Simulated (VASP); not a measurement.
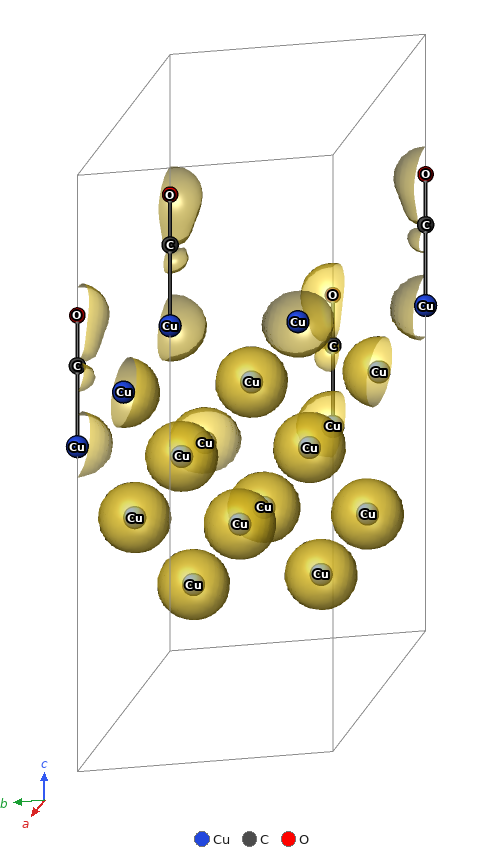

*Cu$_{12}$CO (slab). Isosurface of the valence pseudo-density at 1.5 e/Å³ (yellow), seen at an oblique angle. Sticks mark near contacts.*

Not relaxed (largest force 0.8 eV/Å).

Theory: Kohn-Sham DFT of a periodic cell, PBE, VASP PAW PBE potentials, recommended (VASP 6.6.1).

In a PAW calculation such maps are meaningful between the atoms, not at the nuclei.

What does this surface tell about the bonding?

At this value the density breaks into separate islands; it holds about 65 % of the electrons treated as valence. It bridges the shortest C–O (1.15 Å) contacts, where the density stays above the isovalue. It is pinched off along the shortest Cu–C (1.85 Å) contacts. On the grid the lowest density along these lines, outside the cores, is 3.7 e/Å³ (C–O, 1.15 Å) and 0.8 e/Å³ (Cu–C, 1.85 Å).

Run time: the PBE single point behind this (14 atoms in its input) needed 10 min on one MPI rank of Intel Xeon Platinum 8488C (Sapphire Rapids). The command was `mpirun -np 1 vasp_std > vasp.out`. The host was shared with other jobs, which can slow a run.
